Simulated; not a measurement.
**Nudged elastic band, with input and output: C3H6BBr (part 2 of 2)**

The same run, continued: C3H6BBr; RKS B3LYP-D4/def2-SVP. It belongs to a series of runs on one base structure; here: band between the two ends.

Geometry of the input (Å):
```
C  -1.5123  1.3911  -0.5551
C  -0.3572  0.8635  -0.1148
Br 1.0222  2.0727  0.4908
B  -0.0894  -0.6694  -0.0715
C  1.2401  -1.2986  0.4439
H  -1.7105  2.4663  -0.5892
H  -2.3018  0.7163  -0.9003
H  -1.0122  -1.3474  -0.4672
H  1.3919  -1.0011  1.4994
H  2.1019  -0.8564  -0.0895
H  1.2927  -2.3939  0.3741
```

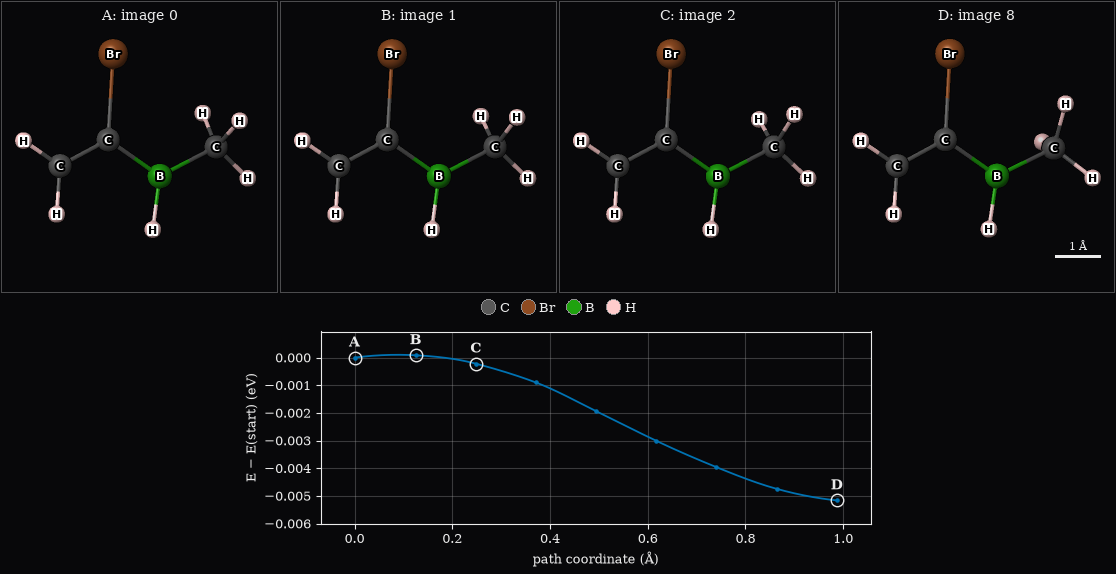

*Images of the last band (counted from 0; ball-and-stick, seen at a tilt) above the energy along the path; the line is a cubic interpolation that uses the forces.*

The highest image is number 1, 0.000 eV above the start and 0.005 eV above the end (the climbing image); the end lies 0.005 eV below the start. The path is 0.99 Å long. The band converged in 22 iterations.

```
Total energy: -73920.89910541 eV, -2716.5429367389 hartree
Atom 0 at    -1.511117     1.392352    -0.555000 Å, force    -0.000486     0.001588    -0.001761 eV/Å
Atom 1 at    -0.361960     0.862974    -0.101759 Å, force    -0.000619    -0.000550     0.000800 eV/Å
Atom 2 at     1.005654     2.068931     0.536195 Å, force     0.000744     0.000493    -0.000229 eV/Å
Atom 3 at    -0.090384    -0.669745    -0.071295 Å, force     0.002009    -0.001648     0.000528 eV/Å
Atom 4 at     1.237735    -1.299841     0.447050 Å, force    -0.003541     0.002679     0.000057 eV/Å
Atom 5 at    -1.711739     2.467327    -0.581625 Å, force    -0.000412    -0.000340     0.001231 eV/Å
Atom 6 at    -2.293536     0.719307    -0.919328 Å, force     0.000296    -0.000474     0.000153 eV/Å
Atom 7 at    -1.003675    -1.345775    -0.491715 Å, force     0.000538     0.000082    -0.000619 eV/Å
Atom 8 at     1.437254    -0.955338     1.479080 Å, force     0.000640    -0.000035     0.000111 eV/Å
Atom 9 at     2.085312    -0.899331    -0.141305 Å, force     0.000298    -0.001367    -0.000370 eV/Å
Atom 10 at     1.271857    -2.397763     0.420203 Å, force     0.000533    -0.000428     0.000099 eV/Å
Dipole moment:    -0.191153    -0.075238    -0.086394 e Å
this run last wrote the band of iteration 22 to [file]
```

### The last band as extended XYZ (Å, eV, eV/Å)
```
11
Properties=species:S:1:pos:R:3:forces:R:3 image=0 energy=-73920.89893
C    -1.5123    1.3911   -0.5551    0.0057   0.0000  -0.0006
C    -0.3572    0.8635   -0.1148   -0.0036   0.0042  -0.0012
Br    1.0222    2.0727    0.4908    0.0005  -0.0004   0.0006
B    -0.0894   -0.6694   -0.0715    0.0016  -0.0023   0.0025
C     1.2401   -1.2986    0.4439    0.0016   0.0011  -0.0056
H    -1.7105    2.4663   -0.5892   -0.0018   0.0006  -0.0003
H    -2.3018    0.7163   -0.9003   -0.0011  -0.0006   0.0000
H    -1.0122   -1.3474   -0.4672   -0.0024  -0.0018   0.0011
H     1.3919   -1.0011    1.4994   -0.0007  -0.0006   0.0018
H     2.1019   -0.8564   -0.0895    0.0002   0.0004   0.0019
H     1.2927   -2.3939    0.3741    0.0000  -0.0005  -0.0002
11
Properties=species:S:1:pos:R:3:forces:R:3 image=1 energy=-73920.89885
C    -1.5111    1.3924   -0.5550   -0.0005   0.0016  -0.0018
C    -0.3620    0.8630   -0.1018   -0.0006  -0.0006   0.0008
Br    1.0057    2.0689    0.5362    0.0007   0.0005  -0.0002
B    -0.0904   -0.6697   -0.0713    0.0020  -0.0016   0.0005
C     1.2377   -1.2998    0.4471   -0.0035   0.0027   0.0001
H    -1.7117    2.4673   -0.5816   -0.0004  -0.0003   0.0012
H    -2.2935    0.7193   -0.9193    0.0003  -0.0005   0.0002
H    -1.0037   -1.3458   -0.4917    0.0005   0.0001  -0.0006
H     1.4373   -0.9553    1.4791    0.0006   0.0000   0.0001
H     2.0853   -0.8993   -0.1413    0.0003  -0.0014  -0.0004
H     1.2719   -2.3978    0.4202    0.0005  -0.0004   0.0001
11
Properties=species:S:1:pos:R:3:forces:R:3 image=2 energy=-73920.89915
C    -1.5083    1.3969   -0.5526    0.0029  -0.0043   0.0046
C    -0.3657    0.8635   -0.0874    0.0045   0.0065   0.0015
Br    0.9920    2.0646    0.5818   -0.0052  -0.0045  -0.0029
B    -0.0916   -0.6690   -0.0713    0.0031   0.0002  -0.0038
C     1.2337   -1.3033    0.4487   -0.0049   0.0072   0.0035
H    -1.7092    2.4719   -0.5704   -0.0024   0.0004   0.0005
H    -2.2845    0.7269   -0.9353   -0.0001   0.0014  -0.0016
H    -0.9954   -1.3412   -0.5176    0.0007  -0.0005  -0.0014
H     1.4814   -0.9175    1.4542    0.0020  -0.0013  -0.0006
H     2.0648   -0.9479   -0.1919   -0.0002  -0.0034  -0.0018
H     1.2481   -2.4019    0.4624   -0.0005  -0.0017   0.0021
11
Properties=species:S:1:pos:R:3:forces:R:3 image=3 energy=-73920.89983
C    -1.5085    1.4026   -0.5402    0.0184   0.0008  -0.0075
C    -0.3620    0.8671   -0.0873   -0.0043   0.0068   0.0187
Br    0.9890    2.0633    0.6040   -0.0043  -0.0047  -0.0031
B    -0.0851   -0.6647   -0.0871    0.0049  -0.0068  -0.0075
C     1.2263   -1.3084    0.4550   -0.0063   0.0019  -0.0130
H    -1.7157    2.4766   -0.5338   -0.0091   0.0002  -0.0002
H    -2.2798    0.7363   -0.9388   -0.0035   0.0006   0.0010
H    -0.9723   -1.3317   -0.5727   -0.0017   0.0017  -0.0011
H     1.5092   -0.8869    1.4351    0.0018   0.0021   0.0151
H     2.0502   -1.0050   -0.2221    0.0007  -0.0076  -0.0087
H     1.2141   -2.4061    0.5085    0.0034   0.0052   0.0063
11
Properties=species:S:1:pos:R:3:forces:R:3 image=4 energy=-73920.90086
C    -1.5050    1.4079   -0.5387   -0.0001  -0.0008  -0.0028
C    -0.3629    0.8705   -0.0770    0.0038   0.0068   0.0062
Br    0.9777    2.0628    0.6398   -0.0039  -0.0030   0.0007
B    -0.0822   -0.6607   -0.0914    0.0022  -0.0034  -0.0025
C     1.2218   -1.3114    0.4592   -0.0027   0.0016   0.0038
H    -1.7171    2.4808   -0.5224   -0.0015  -0.0005   0.0005
H    -2.2699    0.7437   -0.9530    0.0000   0.0003  -0.0013
H    -0.9577   -1.3231   -0.6039    0.0009   0.0008  -0.0011
H     1.5466   -0.8551    1.4096    0.0046   0.0016  -0.0023
H     2.0304   -1.0670   -0.2605   -0.0029  -0.0045  -0.0028
H     1.1836   -2.4054    0.5588   -0.0003   0.0013   0.0015
11
Properties=species:S:1:pos:R:3:forces:R:3 image=5 energy=-73920.90194
C    -1.5100    1.4012   -0.5443   -0.0077   0.0092  -0.0045
C    -0.3708    0.8722   -0.0660   -0.0017  -0.0082   0.0005
Br    0.9448    2.0717    0.6824   -0.0005   0.0012   0.0029
B    -0.0751   -0.6563   -0.0891   -0.0022   0.0055   0.0004
C     1.2273   -1.3047    0.4658    0.0034  -0.0019  -0.0029
H    -1.7341    2.4717   -0.5243    0.0030  -0.0012   0.0029
H    -2.2609    0.7331   -0.9776    0.0047  -0.0042   0.0013
H    -0.9353   -1.3222   -0.6228    0.0008   0.0005  -0.0025
H     1.5943   -0.8172    1.3838    0.0020   0.0038  -0.0024
H     2.0133   -1.1128   -0.2949   -0.0002  -0.0044  -0.0007
H     1.1718   -2.3935    0.6074   -0.0016  -0.0002   0.0049
11
Properties=species:S:1:pos:R:3:forces:R:3 image=6 energy=-73920.90289
C    -1.5129    1.3976   -0.5501    0.0021  -0.0049   0.0084
C    -0.3773    0.8740   -0.0574    0.0049   0.0037   0.0026
Br    0.9185    2.0798    0.7162   -0.0038  -0.0023  -0.0011
B    -0.0699   -0.6520   -0.0856   -0.0078   0.0027  -0.0015
C     1.2318   -1.2994    0.4705    0.0099  -0.0006  -0.0110
H    -1.7441    2.4664   -0.5275   -0.0034   0.0014  -0.0016
H    -2.2526    0.7253   -0.9959   -0.0006   0.0023  -0.0049
H    -0.9191   -1.3211   -0.6330    0.0014   0.0004  -0.0017
H     1.6416   -0.7800    1.3511    0.0022   0.0033   0.0010
H     1.9927   -1.1676   -0.3286   -0.0020  -0.0059   0.0048
H     1.1567   -2.3799    0.6608   -0.0029  -0.0001   0.0050
11
Properties=species:S:1:pos:R:3:forces:R:3 image=7 energy=-73920.90367
C    -1.5173    1.3949   -0.5503   -0.0004   0.0004  -0.0001
C    -0.3803    0.8779   -0.0533    0.0001  -0.0002   0.0007
Br    0.8974    2.0889    0.7406   -0.0009   0.0001   0.0012
B    -0.0610   -0.6453   -0.0903    0.0007   0.0005  -0.0002
C     1.2364   -1.2950    0.4732    0.0005   0.0018   0.0015
H    -1.7596    2.4611   -0.5201   -0.0004  -0.0003   0.0004
H    -2.2463    0.7200   -1.0094    0.0004  -0.0001  -0.0006
H    -0.8986   -1.3163   -0.6532    0.0007   0.0001  -0.0010
H     1.6818   -0.7471    1.3180    0.0011   0.0008  -0.0018
H     1.9790   -1.2328   -0.3513   -0.0006  -0.0031  -0.0014
H     1.1340   -2.3631    0.7167   -0.0011   0.0000   0.0014
11
Properties=species:S:1:pos:R:3:forces:R:3 image=8 energy=-73920.90409
C    -1.5206    1.3915   -0.5532   -0.0064   0.0071  -0.0030
C    -0.3846    0.8806   -0.0481    0.0032   0.0054   0.0045
Br    0.8719    2.0968    0.7717   -0.0021  -0.0033  -0.0016
B    -0.0526   -0.6392   -0.0941    0.0069  -0.0055   0.0054
C     1.2419   -1.2895    0.4747    0.0006  -0.0010  -0.0010
H    -1.7725    2.4552   -0.5160   -0.0031   0.0012  -0.0013
H    -2.2385    0.7146   -1.0266    0.0009  -0.0010  -0.0003
H    -0.8792   -1.3128   -0.6699   -0.0014  -0.0003  -0.0020
H     1.7217   -0.7159    1.2820    0.0010  -0.0013  -0.0004
H     1.9629   -1.2961   -0.3710    0.0011  -0.0018  -0.0006
H     1.1149   -2.3421    0.7709   -0.0007   0.0006   0.0004
```

### Results in brief

```csv
quantity,value
outcome,converged
"highest image above the start",0.000 eV
"highest image above the end",0.005 eV
wall time,16 min (CPU time 30 min)
peak memory,0.32 GiB
```

### Remarks

Whether the highest image is a saddle point, and of what order, was not checked.

Hardware: 2 threads of Arm Neoverse N1. The host was shared, and the program was a development build.
